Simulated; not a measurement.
# Li3Dy: one candidate of a structure search

Aim: relax a trial structure of Li3Dy and see where it ends.

Computed with an electronic-structure code (DFT PBE, scalar-relativistic, plane waves, PAW; 4f electrons in the core of a trivalent norm-conserving potential, unless a step's input says otherwise).

**1. The starting structure**

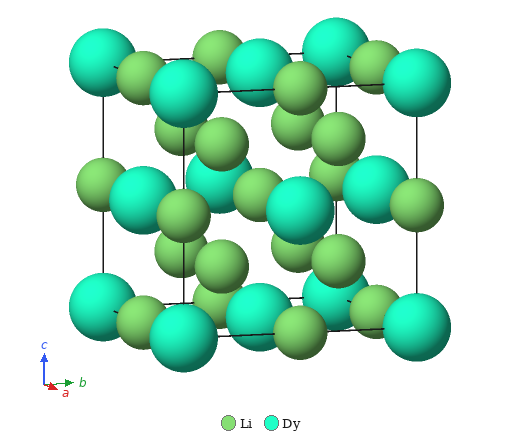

Start, viewed slightly off an axis; lithium green, dysprosium teal. Atoms on the faces are drawn again on the opposite ones. The cell drawn here is the conventional one.

Structure file:

```cif
data_structure
_symmetry_space_group_name_H-M 'Fm-3m'
_symmetry_Int_Tables_number 225
_cell_length_a 6.6644
_cell_length_b 6.6644
_cell_length_c 6.6644
_cell_angle_alpha 90.000
_cell_angle_beta 90.000
_cell_angle_gamma 90.000
_cell_volume 296.00
loop_
_atom_site_label
_atom_site_type_symbol
_atom_site_symmetry_multiplicity
_atom_site_Wyckoff_symbol
_atom_site_fract_x
_atom_site_fract_y
_atom_site_fract_z
_atom_site_occupancy
Li1 Li 4 b 0.50000 0.00000 0.00000 1
Li2 Li 8 c 0.25000 0.75000 0.75000 1
Dy1 Dy 4 a 0.00000 0.00000 0.00000 1
```

Recipe of the guess: species swapped into a database cell of GdMg3 (Fm-3m, No. 225), with Dy on the Gd sites and Li on the Mg sites. The dimensions are guesses.

**2. Probe: one point on a coarse mesh**

input.yaml

```yaml
crystal:
  lattice:
    - [0.0, 3.33220818, 3.33220818]
    - [3.33220818, 0.0, 3.33220818]
    - [3.33220818, 3.33220818, 0.0]
  atoms:
    - { symbol: Li, position: [0.5, 0.5, 0.5] }
    - { symbol: Li, position: [0.25, 0.25, 0.25] }
    - { symbol: Li, position: [0.75, 0.75, 0.75] }
    - { symbol: Dy, position: [0.0, 0.0, 0.0] }
basis:
  ecutwfc: 630
kpoints:
  mp_grid: { grid: [4, 4, 4] }
hamiltonian:
  xc: pbe
  pseudopotentials:
    kind: paw
    paw: { Dy: "pseudopotentials/pbe/nc/lanthanide_3plus/Dy.nc.paw" }
scf:
  occupations: { method: gaussian, width: 0.1 }
  lower_state_search: "off"
output:
  forces: true
  stress: true
  eigenvalues: true
```

Command:

```bash
> dft run input.yaml --threads 1 --pin off --max-ram 2560MiB --backend cpu --events-out ev --progress --plain --runs-dir out
```

Log, shortened:

```text
Warning: RAYON_NUM_THREADS=1 ignored (pool sized by the plan → 1); use --threads N
Dy: read from a norm-conserving record beside PAW files; such a site has no one-centre terms, and under a hybrid no exact exchange with its core (scaled_semilocal), whatever hamiltonian.pseudopotentials.frozen_core_exchange says
[...]
Pseudopotentials: kind: paw
Pseudopotential: Li, paw, valence charge 3, recommended cutoff 420 eV (normal), Li.paw
Pseudopotential: Dy, nc, valence charge 11, recommended cutoff 625.861884 eV (normal), <dir>
Functional definition: PBE
[...]
Crystal: 4 atoms, lattice volume = 73.999 Å³
Basis set: ecut = 630 eV, 2685 PW (Γ), exchange–correlation on 80×80×80 points (8 copies of the dense FFT grid, shifted against one another)
Bands: 14, of which v1, the nominal top of the filled ones, is band 10 counted from 1 (9 counted from 0)
Symmetry: 48 space group operations
Space group: Fm-3m (ITA 225), of the structure as read, at distance tolerance 4.2e-5 Å
k-points: 8 of 64
[...]
SCF iter   1: F=—  HF=-1794.354347 eV  |F-HF|=—  |Δ(HF+E_count)|=         —  Δρ=1.89e-2  dr2=7.50e-1  ethr=3.10e-3  ⟨swp⟩=5.9  Hψ=607  notcnv=0
[...]
SCF iter   7: F=-1794.020830 eV  HF=-1794.020830 eV  |F-HF|=4.36e-9  |Δ(HF+E_count)|=   1.08e-7  Δρ=3.07e-6  dr2=8.09e-9  ethr=5.00e-10  ⟨swp⟩=8.6  Hψ=619  notcnv=0
[...]
SCF converged after 7 iterations
Free energy (F): -1794.020830 eV
[...]
E sigma→0 (E₀):  -1794.011822 eV
Entropy (-TS):   -0.018017 eV (-4.504 meV/atom)
Fermi energy:    5.642234 eV
[...]
--- Forces (eV/Å), atoms counted from 1 ---
  atom   1  Li     0.00000000    -0.00000000     0.00000000
  atom   2  Li    -0.00000000    -0.00000000     0.00000000
  atom   3  Li    -0.00000000     0.00000000     0.00000000
  atom   4  Dy    -0.00000000    -0.00000000     0.00000000
[...]
--- Stress (GPa, compression-positive) ---
        7.103379       0.000000      -0.000000
        0.000000       7.103379       0.000000
       -0.000000       0.000000       7.103379
  P = ⅓ Tr σ = 7.1034 GPa (71.034 kbar)
--- Band table (eV; the first three rows and the last of 8) ---
  k-point 0: bands = ["-42.1710", "-40.0036", "-39.9973", "-39.7124", "-17.9479", "-17.9479", "-17.9479", "1.3081", "5.5772", "5.5772", "5.5772", "7.5136", "7.5136", "9.7419"]
[...]
```

Run time: 2.2 s. Hardware: 1 thread of Intel Xeon at 2.70GHz, shared host; peak memory 0.33 GiB.

From the probe: pressure 7.1 GPa, largest force 0.00 eV/Å, gap on this mesh none (metal). A cheap, loose relaxation comes first.

**3. A loose first relaxation**

Edit input.yaml of step 2 so:

```diff
@@ -26 +26,6 @@
   eigenvalues: true
+relax:
+  adjacent_minimum: "off"
+  f_tol: 0.04
+  max_steps: 70
+  cell: { stress_tol: 0.4 }
```

Command:

```bash
> dft run input.yaml --threads 1 --pin off --max-ram 2560MiB --backend cpu --events-out ev --progress --plain --runs-dir out
```

Log:

```text
Warning: RAYON_NUM_THREADS=1 ignored (pool sized by the plan → 1); use --threads N
Dy: read from a norm-conserving record beside PAW files; such a site has no one-centre terms, and under a hybrid no exact exchange with its core (scaled_semilocal), whatever hamiltonian.pseudopotentials.frozen_core_exchange says
Engine: dft, x86_64-unknown-linux-gnu
[... 4 set-up lines as earlier in the session ...]
  parameter kappa = 0.804
  parameter beta = 0.06672455060314922
  exchange = pbe_x(kappa = kappa, mu = beta*pi^2/3)
  correlation = pbe_c(beta = beta)
Crystal: 4 atoms, lattice volume = 73.999 Å³
Basis set: ecut = 630 eV, 2685 PW (Γ), exchange–correlation on 80×80×80 points (8 copies of the dense FFT grid, shifted against one another)
Bands: 14, of which v1, the nominal top of the filled ones, is band 10 counted from 1 (9 counted from 0)
[... 2 set-up lines as earlier in the session ...]
k-points: 8 of 64
Non-local potential: Li, projectors of the file, l = 0: 3, l = 1: 2, l = 2: 1
Non-local potential: Dy, projectors of the file, l = 0: 2, l = 1: 2, l = 2: 2, l = 3: 1
PAW form: soft (Blöchl's): semilocal exchange-correlation on the pseudo side does not see the compensation charge
PAW one-centre angular grid: Li, 110 points (default); XC on 64 Gauss nodes
Initial density: superposition of atomic densities (chi_scale 0.1, normalization cell, long waves kept (reshape's long-wave potential 0.00 eV rms))
Initial wavefunctions: pseudopotential atomic-orbital guess
Functional: x = pbe(κ = 0.804, μ = 0.2195149727645171), c = pbe(β = 0.06672455060314922)
SCF iter   1: F=—  HF=-1794.354347 eV  |F-HF|=—  |Δ(HF+E_count)|=         —  Δρ=1.89e-2  dr2=7.50e-1  ethr=3.10e-3  ⟨swp⟩=5.9  Hψ=607  notcnv=0
preconditioner: auto → Kerker (q_TF=auto, 2.194 Å⁻¹)  [metal: Δε(μ)=0.070 eV  Ē_g=3.190 eV  σ=0.100 eV  W_gap=0.34  n_scr=14 (ndim 8)  ℏωp=10.6 eV  f_vac=0.000  D(μ)=6.63/eV (n_scr^D=64)]
SCF iter   2: F=—  HF=-1794.127489 eV  |F-HF|=—  |Δ(HF+E_count)|=   2.27e-1  Δρ=1.16e-2  dr2=2.84e-1  ethr=3.10e-3  ⟨swp⟩=3.0  Hψ=217  notcnv=0
preconditioner: auto → none  [insulator: Δε(μ)=0.099 eV  Ē_g=3.085 eV  σ=0.100 eV  W_gap=0.50  n_scr=14 (ndim 8)  ℏωp=10.6 eV  f_vac=0.000  D(μ)=5.23/eV (n_scr^D=58)  ε∞_Penn≈12.7]
SCF iter   3: F=—  HF=-1794.021150 eV  |F-HF|=—  |Δ(HF+E_count)|=   1.06e-1  Δρ=7.09e-4  dr2=4.71e-4  ethr=1.42e-3  ⟨swp⟩=3.9  Hψ=245  notcnv=0
SCF iter   4: F=—  HF=-1794.020848 eV  |F-HF|=—  |Δ(HF+E_count)|=   3.02e-4  Δρ=2.46e-4  dr2=4.36e-5  ethr=2.35e-6  ⟨swp⟩=3.2  Hψ=253  notcnv=0
SCF iter   5: F=—  HF=-1794.020834 eV  |F-HF|=—  |Δ(HF+E_count)|=   1.44e-5  Δρ=9.69e-5  dr2=7.68e-6  ethr=2.18e-7  ⟨swp⟩=2.4  Hψ=199  notcnv=0
SCF iter   6: F=—  HF=-1794.020831 eV  |F-HF|=—  |Δ(HF+E_count)|=   3.47e-6  Δρ=1.80e-5  dr2=2.10e-7  ethr=3.84e-8  ⟨swp⟩=4.0  Hψ=237  notcnv=0
SCF iter   7: F=-1794.020830 eV  HF=-1794.020830 eV  |F-HF|=4.36e-9  |Δ(HF+E_count)|=   1.08e-7  Δρ=3.07e-6  dr2=8.09e-9  ethr=5.00e-10  ⟨swp⟩=8.6  Hψ=619  notcnv=0
SCF 1 converged in 7 iterations: F = -1794.020830 eV  dr2 = 8.09e-9
relax step   1: F+E_penalty+E_count = -1794.02083039 eV  Δ(F+E_penalty+E_count) = +0.000e0 eV  max|allowed force component| = 1.265e-19 eV/Å  Δτ_max = 0.0000 Å  P = +7.103 GPa  Ω = 73.999 Å³  (7 SCF iters, dr2 threshold 1.00e-7 eV, accepted)
Crystal: 4 atoms, lattice volume = 85.358 Å³
Basis set: ecut = 630 eV, 3119 PW (Γ), exchange–correlation on 80×80×80 points (8 copies of the dense FFT grid, shifted against one another)
Initial density: handed on by an earlier stage of this run
Initial wavefunctions: those handed on with the density
iter 1 solved again at ethr=2.22e-5 eV; its pass at ethr=3.10e-3 eV (dr2=4.44e-3 eV) is discarded
SCF iter   1: F=—  HF=-1794.314282 eV  |F-HF|=—  |Δ(HF+E_count)|=         —  Δρ=1.95e-3  dr2=5.23e-3  ethr=2.22e-5  ⟨swp⟩=2.9  Hψ=918  notcnv=0
preconditioner: auto → none  [insulator: Δε(μ)=0.109 eV  Ē_g=2.675 eV  σ=0.100 eV  W_gap=0.56  n_scr=14 (ndim 8)  ℏωp=9.8 eV  f_vac=0.000  D(μ)=4.17/eV (n_scr^D=26)  ε∞_Penn≈14.5]
SCF iter   2: F=—  HF=-1794.311948 eV  |F-HF|=—  |Δ(HF+E_count)|=   2.33e-3  Δρ=7.91e-4  dr2=4.37e-4  ethr=2.22e-5  ⟨swp⟩=3.0  Hψ=195  notcnv=0
SCF iter   3: F=—  HF=-1794.311713 eV  |F-HF|=—  |Δ(HF+E_count)|=   2.36e-4  Δρ=4.00e-4  dr2=9.87e-5  ethr=2.19e-6  ⟨swp⟩=2.6  Hψ=186  notcnv=0
SCF iter   4: F=—  HF=-1794.311672 eV  |F-HF|=—  |Δ(HF+E_count)|=   4.01e-5  Δρ=2.32e-5  dr2=4.08e-7  ethr=4.93e-7  ⟨swp⟩=2.2  Hψ=189  notcnv=0
SCF iter   5: F=-1794.311672 eV  HF=-1794.311672 eV  |F-HF|=1.87e-8  |Δ(HF+E_count)|=   4.40e-7  Δρ=3.37e-6  dr2=2.23e-8  ethr=2.00e-9  ⟨swp⟩=10.5  Hψ=683  notcnv=0
SCF 2 converged in 5 iterations: F = -1794.311672 eV  dr2 = 2.23e-8
relax step   2: F+E_penalty+E_count = -1794.31167203 eV  Δ(F+E_penalty+E_count) = -2.908e-1 eV  max|allowed force component| = 3.343e-19 eV/Å  Δτ_max = 0.0000 Å  P = +1.696 GPa  Ω = 85.358 Å³  energy of the carried Pulay correction = -3.084e-3 eV  (5 SCF iters, dr2 threshold 4.00e-7 eV, accepted)
Crystal: 4 atoms, lattice volume = 89.666 Å³
Basis set: ecut = 630 eV, 3215 PW (Γ), exchange–correlation on 80×80×80 points (8 copies of the dense FFT grid, shifted against one another)
iter 1 solved again at ethr=1.78e-6 eV; its pass at ethr=3.10e-3 eV (dr2=3.55e-4 eV) is discarded
SCF iter   1: F=—  HF=-1794.337164 eV  |F-HF|=—  |Δ(HF+E_count)|=         —  Δρ=6.24e-4  dr2=6.69e-4  ethr=1.78e-6  ⟨swp⟩=3.1  Hψ=884  notcnv=0
eigensolver tolerance schedule calibrated: the retry pair's looser diagonalisation under-reported the residual by θ = 0.47 (0.14/decade); ethr = c·dr2/N_el runs at the constant in force after the calibration composes with the one it found (an armed cap, an earlier calibration), c = 4.8e-2
preconditioner: auto → none  [insulator: Δε(μ)=0.102 eV  Ē_g=2.608 eV  σ=0.100 eV  W_gap=0.52  n_scr=14 (ndim 8)  ℏωp=9.6 eV  f_vac=0.000  D(μ)=4.62/eV (n_scr^D=50)  ε∞_Penn≈14.6]
SCF iter   2: F=—  HF=-1794.336884 eV  |F-HF|=—  |Δ(HF+E_count)|=   2.79e-4  Δρ=2.54e-4  dr2=4.33e-5  ethr=1.60e-6  ⟨swp⟩=3.2  Hψ=210  notcnv=0
SCF iter   3: F=—  HF=-1794.336862 eV  |F-HF|=—  |Δ(HF+E_count)|=   2.26e-5  Δρ=1.31e-4  dr2=1.01e-5  ethr=1.04e-7  ⟨swp⟩=3.2  Hψ=226  notcnv=0
SCF iter   4: F=-1794.336859 eV  HF=-1794.336859 eV  |F-HF|=2.52e-8  |Δ(HF+E_count)|=   2.95e-6  Δρ=7.33e-6  dr2=3.12e-8  ethr=9.57e-10  ⟨swp⟩=6.8  Hψ=706  notcnv=0
SCF 3 converged in 4 iterations: F = -1794.336859 eV  dr2 = 3.12e-8
relax step   3: F+E_penalty+E_count = -1794.33685894 eV  Δ(F+E_penalty+E_count) = -2.519e-2 eV  max|allowed force component| = 1.211e-18 eV/Å  Δτ_max = 0.0000 Å  P = +0.302 GPa  Ω = 89.666 Å³  energy of the carried Pulay correction = -4.143e-3 eV  (4 SCF iters, dr2 threshold 4.00e-7 eV, accepted)
Basis set: ecut = 630 eV, 3215 PW (Γ), exchange–correlation on 90×90×90 points (8 copies of the dense FFT grid, shifted against one another)
Initial wavefunctions: pseudopotential atomic-orbital guess (no wavefunctions were taken with the density)
iter 1 solved again at ethr=1.41e-7 eV; its pass at ethr=3.10e-3 eV (dr2=2.82e-5 eV) is discarded
SCF iter   1: F=—  HF=-1794.350987 eV  |F-HF|=—  |Δ(HF+E_count)|=         —  Δρ=6.11e-4  dr2=3.03e-5  ethr=1.41e-7  ⟨swp⟩=4.8  Hψ=1005  notcnv=0
preconditioner: auto → none  [insulator: Δε(μ)=0.101 eV  Ē_g=2.615 eV  σ=0.100 eV  W_gap=0.51  n_scr=14 (ndim 8)  ℏωp=9.6 eV  f_vac=0.000  D(μ)=4.68/eV (n_scr^D=58)  ε∞_Penn≈14.5]
SCF iter   2: F=—  HF=-1794.351083 eV  |F-HF|=—  |Δ(HF+E_count)|=   9.61e-5  Δρ=3.01e-4  dr2=6.52e-6  ethr=1.41e-7  ⟨swp⟩=2.4  Hψ=200  notcnv=0
SCF iter   3: F=—  HF=-1794.351114 eV  |F-HF|=—  |Δ(HF+E_count)|=   3.03e-5  Δρ=3.24e-5  dr2=8.54e-7  ethr=3.26e-8  ⟨swp⟩=2.6  Hψ=195  notcnv=0
SCF iter   4: F=—  HF=-1794.351145 eV  |F-HF|=—  |Δ(HF+E_count)|=   3.19e-5  Δρ=8.78e-6  dr2=1.19e-8  ethr=4.27e-9  ⟨swp⟩=3.1  Hψ=209  notcnv=0
SCF iter   5: F=-1794.351146 eV  HF=-1794.351146 eV  |F-HF|=2.46e-10  |Δ(HF+E_count)|=   3.12e-8  Δρ=7.55e-7  dr2=1.11e-10  ethr=1.28e-11  ⟨swp⟩=9.6  Hψ=664  notcnv=0
SCF 4 converged in 5 iterations: F = -1794.351146 eV  dr2 = 1.11e-10
relax step   4: F+E_penalty+E_count = -1794.35114553 eV  Δ(F+E_penalty+E_count) = -1.429e-2 eV  max|allowed force component| = 1.301e-18 eV/Å  Δτ_max = 0.0000 Å  P = +0.547 GPa  Ω = 89.666 Å³  stress off target by 5.47e-1 GPa  SCF on the basis re-selected at this cell (its energy is not comparable with the rows above)  (5 SCF iters)
basis re-selected at this cell: Δ(F+E_penalty+E_count) = -1.429e-2 eV, ΔP = +0.246 GPa vs the last step (what re-selecting the basis moved, of the pressure what is left beyond the Pulay correction that the steps carried, after the strain that the cell walked since its last selection, with what the two solves' SCF thresholds leave and, on support functions, any second-order correction that the steps lacked; it is no measure of the basis error at this ecutwfc). The dense FFT grid was sized anew with the basis: this SCF ran on 45×45×45 points, the steps before it on 40×40×40, so part of this shift can come from that change (see relax.cell in the input reference). This SCF's stress stands 5.47e-1 GPa from its target on what of the cell is left free (relax.cell.stress_tol is 4.00e-1 GPa) and its largest allowed force component is 1.30e-18 eV/Å (relax.f_tol is 4.00e-2 eV/Å): not within both, so this SCF does not close the relaxation
Crystal: 4 atoms, lattice volume = 91.466 Å³
Basis set: ecut = 630 eV, 3287 PW (Γ), exchange–correlation on 90×90×90 points (8 copies of the dense FFT grid, shifted against one another)
iter 1 solved again at ethr=6.29e-7 eV; its pass at ethr=3.10e-3 eV (dr2=1.26e-4 eV) is discarded
SCF iter   1: F=—  HF=-1794.354217 eV  |F-HF|=—  |Δ(HF+E_count)|=         —  Δρ=2.44e-4  dr2=1.16e-4  ethr=6.29e-7  ⟨swp⟩=3.4  Hψ=804  notcnv=0
preconditioner: auto → Kerker (q_TF=auto, 2.118 Å⁻¹)  [metal: Δε(μ)=0.100 eV  Ē_g=2.581 eV  σ=0.100 eV  W_gap=0.50  n_scr=14 (ndim 8)  ℏωp=9.5 eV  f_vac=0.000  D(μ)=4.81/eV (n_scr^D=58)]
SCF iter   2: F=—  HF=-1794.354177 eV  |F-HF|=—  |Δ(HF+E_count)|=   4.05e-5  Δρ=1.49e-4  dr2=4.30e-5  ethr=5.81e-7  ⟨swp⟩=1.9  Hψ=128  notcnv=0
SCF iter   3: F=—  HF=-1794.354165 eV  |F-HF|=—  |Δ(HF+E_count)|=   1.16e-5  Δρ=2.78e-5  dr2=1.07e-6  ethr=2.15e-7  ⟨swp⟩=3.2  Hψ=189  notcnv=0
SCF iter   4: F=-1794.354165 eV  HF=-1794.354165 eV  |F-HF|=1.33e-8  |Δ(HF+E_count)|=   3.11e-7  Δρ=5.03e-6  dr2=3.06e-8  ethr=2.00e-9  ⟨swp⟩=9.0  Hψ=622  notcnv=0
SCF 5 converged in 4 iterations: F = -1794.354165 eV  dr2 = 3.06e-8
relax step   5: F+E_penalty+E_count = -1794.35416477 eV  Δ(F+E_penalty+E_count) = -3.019e-3 eV  max|allowed force component| = 1.464e-18 eV/Å  Δτ_max = 0.0000 Å  P = +0.080 GPa  Ω = 91.466 Å³  energy of the carried Pulay correction = -4.672e-4 eV  (4 SCF iters, dr2 threshold 4.00e-7 eV, accepted)
iter 1 solved again at ethr=1.51e-7 eV; its pass at ethr=3.10e-3 eV (dr2=3.02e-5 eV) is discarded
SCF iter   1: F=—  HF=-1794.354666 eV  |F-HF|=—  |Δ(HF+E_count)|=         —  Δρ=4.35e-5  dr2=1.59e-7  ethr=1.51e-7  ⟨swp⟩=4.5  Hψ=1007  notcnv=0
preconditioner: auto → Kerker (q_TF=auto, 2.118 Å⁻¹)  [metal: Δε(μ)=0.099 eV  Ē_g=2.584 eV  σ=0.100 eV  W_gap=0.50  n_scr=14 (ndim 8)  ℏωp=9.5 eV  f_vac=0.000  D(μ)=4.84/eV (n_scr^D=58)]
SCF iter   2: F=—  HF=-1794.354700 eV  |F-HF|=—  |Δ(HF+E_count)|=   3.33e-5  Δρ=2.25e-5  dr2=4.89e-8  ethr=7.95e-10  ⟨swp⟩=2.6  Hψ=211  notcnv=0
SCF iter   3: F=-1794.354700 eV  HF=-1794.354700 eV  |F-HF|=6.97e-10  |Δ(HF+E_count)|=   4.39e-7  Δρ=1.25e-6  dr2=2.07e-9  ethr=1.28e-11  ⟨swp⟩=8.1  Hψ=733  notcnv=0
SCF 6 converged in 3 iterations: F = -1794.354700 eV  dr2 = 2.07e-9
relax step   6: F+E_penalty+E_count = -1794.35470005 eV  Δ(F+E_penalty+E_count) = -5.353e-4 eV  max|allowed force component| = 1.446e-18 eV/Å  Δτ_max = 0.0000 Å  P = +0.082 GPa  Ω = 91.466 Å³  stress off target by 8.24e-2 GPa  SCF on the basis re-selected at this cell (its energy is not comparable with the rows above)  (3 SCF iters)
basis re-selected at this cell: Δ(F+E_penalty+E_count) = -5.353e-4 eV, ΔP = +0.002 GPa vs the last step (what re-selecting the basis moved, of the pressure what is left beyond the Pulay correction that the steps carried, after the strain that the cell walked since its last selection, with what the two solves' SCF thresholds leave and, on support functions, any second-order correction that the steps lacked; it is no measure of the basis error at this ecutwfc). This SCF's stress stands 8.24e-2 GPa from its target on what of the cell is left free (relax.cell.stress_tol is 4.00e-1 GPa) and its largest allowed force component is 1.45e-18 eV/Å (relax.f_tol is 4.00e-2 eV/Å): within both
SCF converged after 3 iterations
Free energy (F): -1794.354700 eV
Harris-Foulkes:  -1794.354700 eV  (|F-HF|=6.97e-10)
Internal energy: -1794.330519 eV  (E = F + TS)
E sigma→0 (E₀):  -1794.342609 eV
Entropy (-TS):   -0.024182 eV (-6.045 meV/atom)
Fermi energy:    4.259510 eV
--- Per-component energies (eV) ---
  E_band       = -440.708151
  E_kinetic    = 349.560542
  E_local      = -1096.383581  (includes V_loc(G=0)·N_el)
  E_nonlocal   = -75.798607
  E_hartree    = 328.819322
  E_xc         = -326.580294
  E_vxc        = -237.875568  (∫ρ·V_xc dr)
  E_paw        = -63.102125  (= ΣΔE_a)
  E_vpaw       = -37.850031  (= ΣTr[D̂ρ^β])
  E_aug_tail   = -0.000129  (compensation charges beyond the density's cutoff)
  E_ewald      = -910.845647
  E_smearing   = -0.024182  (= −TS)
  E_closure    = 0.000000  (closes the sum)
  Σ components = -1794.354700   (vs F -1794.354700, Δ=0.00e0)
--- Forces (eV/Å), atoms counted from 1 ---
  atom   1  Li     0.00000000    -0.00000000    -0.00000000
  atom   2  Li    -0.00000000    -0.00000000     0.00000000
  atom   3  Li     0.00000000     0.00000000     0.00000000
  atom   4  Dy     0.00000000    -0.00000000    -0.00000000
  max |Σ_I F_I| component: 1.01e-18 eV/Å
--- Stress (GPa, compression-positive) ---
        0.082365       0.000000       0.000000
        0.000000       0.082365       0.000000
        0.000000       0.000000       0.082365
  P = ⅓ Tr σ = 0.0824 GPa (0.824 kbar)
--- Band table (eV; the first three rows and the last of 8) ---
  k-point 0: bands = ["-44.1946", "-41.7405", "-41.7374", "-41.6442", "-19.9127", "-19.9127", "-19.9127", "0.1023", "4.2320", "4.2320", "4.2320", "5.7787", "5.7787", "7.8360"]
  k-point 1: bands = ["-44.1943", "-41.7400", "-41.7378", "-41.6445", "-19.9188", "-19.9139", "-19.9139", "0.6224", "3.6907", "4.3313", "4.3313", "5.4794", "5.4794", "6.9549"]
  k-point 2: bands = ["-44.1941", "-41.7390", "-41.7388", "-41.6447", "-19.9249", "-19.9150", "-19.9150", "1.6198", "2.6720", "4.1623", "4.1623", "5.9518", "6.2183", "6.2183"]
  k-point 7: bands = ["-44.1939", "-41.7389", "-41.7389", "-41.6448", "-19.9212", "-19.9212", "-19.9184", "2.8248", "2.9475", "3.4824", "3.4824", "5.7815", "5.7815", "6.0476"]
--- Relaxed structure (4 steps of the walk, 4 accepted, 2 SCFs on fresh bases) ---
  F+E_penalty+E_count = -1794.35470005 eV   max|allowed force component| = 1.446e-18 eV/Å   (the final SCF, on the basis selected at the relaxed cell)
  cell:  # Å, volume = 91.4663 Å³
    - [-4.585834829606032e-34, 3.576105816937849, 3.576105816937849]
    - [3.576105816937849, -1.5986729753209913e-33, 3.576105816937849]
    - [3.576105816937849, 3.576105816937849, -1.0636589118669545e-33]
  atoms:
    - { symbol: Li, position: [0.5, 0.5, 0.5] }
    - { symbol: Li, position: [0.25, 0.25, 0.25] }
    - { symbol: Li, position: [0.7500000000000001, 0.7500000000000001, 0.7500000000000001] }
    - { symbol: Dy, position: [-3.3003005292984516e-34, 4.978673654248953e-34, 1.6050945208434322e-34] }
```

It took 11 s on 1 thread of Intel Xeon at 2.70GHz, shared host; peak memory 0.38 GiB.

Step by step:

```csv
step,energy from step 1 (eV/cell),largest force component (eV/Å),pressure (GPa),volume (Å³)
1,0.0000,0.0000,7.10,74.00
2,-0.2908,0.0000,1.70,85.36
3,-0.3160,0.0000,0.30,89.67
4,-0.3303,0.0000,0.55,89.67
5,-0.3333,0.0000,0.08,91.47
6,-0.3339,0.0000,0.08,91.47
```

Step 1 is the start. Steps 4, 6 each repeat the geometry before them on a plane-wave basis chosen anew, so the energy can jump there without any move.

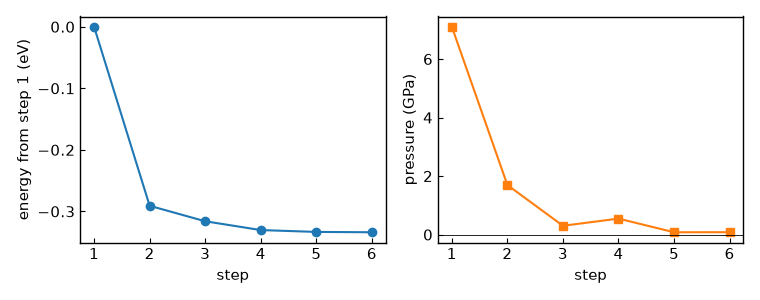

Energy and pressure along the relaxation.

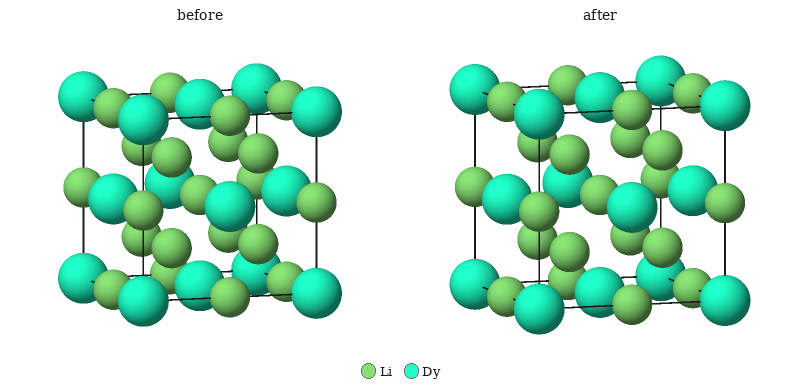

Before and after, at one scale.

Lengths and angles in the start's conventional setting:

|  | before | after | change |
| --- | --- | --- | --- |
| a (Å) | 6.664 | 7.152 | +7.3 % |
| b (Å) | 6.664 | 7.152 | +7.3 % |
| c (Å) | 6.664 | 7.152 | +7.3 % |
| volume (Å³/atom) | 18.50 | 22.87 | +23.6 % |
| shortest distance (Å) | 2.886 | 3.097 | +7.3 % |
| space group (0.01 Å) | Fm-3m | Fm-3m | same |

The run keeps the 48 symmetry operations of the start, so it could not have lowered the symmetry.

(Continued in part 2 of 2.)
